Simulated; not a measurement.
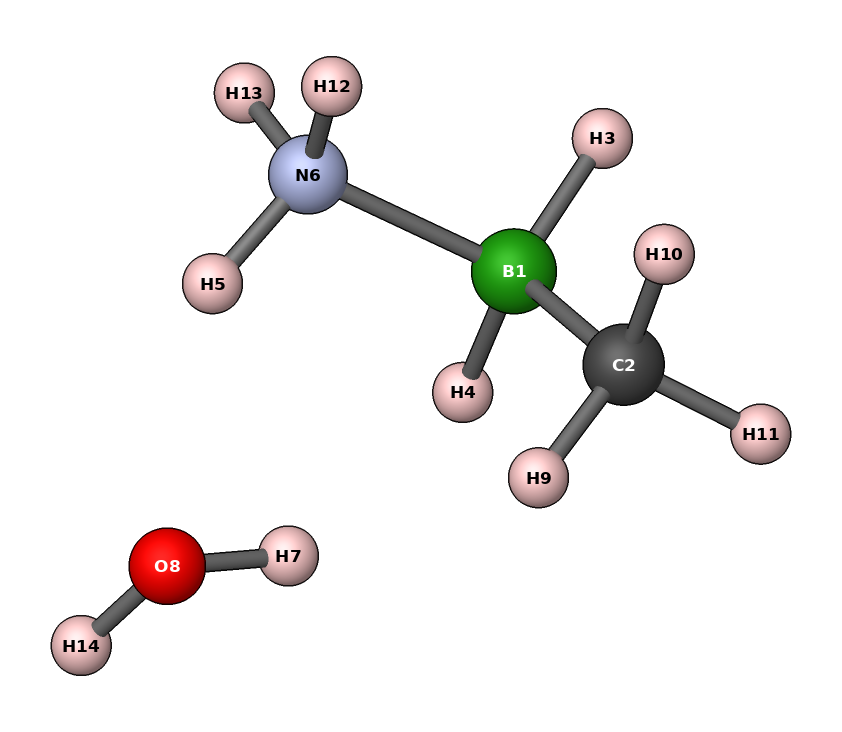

The questions are on Mulliken charges. The geometry was computed by an optimisation with PBE0-D4/def2-TZVP. Level of theory: RKS PBE0-D4/def2-TZVP.

Which atom carries the highest charge (most positive or least negative)?

Answer. H7 (0.34 e).

And the lowest?

Answer. O8 (−0.65 e).

List the Mulliken charges.

```json
{"atom": "B1", "value (e)": "−0.22"}
{"atom": "C2", "value (e)": "−0.46"}
{"atom": "H3", "value (e)": "−0.03"}
{"atom": "H4", "value (e)": "−0.09"}
{"atom": "H5", "value (e)": "0.30"}
{"atom": "N6", "value (e)": "−0.40"}
{"atom": "H7", "value (e)": "0.34"}
{"atom": "O8", "value (e)": "−0.65"}
{"atom": "H9", "value (e)": "0.11"}
{"atom": "H10", "value (e)": "0.10"}
{"atom": "H11", "value (e)": "0.12"}
{"atom": "H12", "value (e)": "0.27"}
{"atom": "H13", "value (e)": "0.28"}
{"atom": "H14", "value (e)": "0.33"}
```

Mulliken values depend strongly on the basis set and can even reverse the polarity of a bond.

The PBE0-D4/def2-TZVP vibrational analysis behind this (14 atoms in its input) took 2.3 min (wall time) on 4 threads (processor not recorded). The program was a development build.
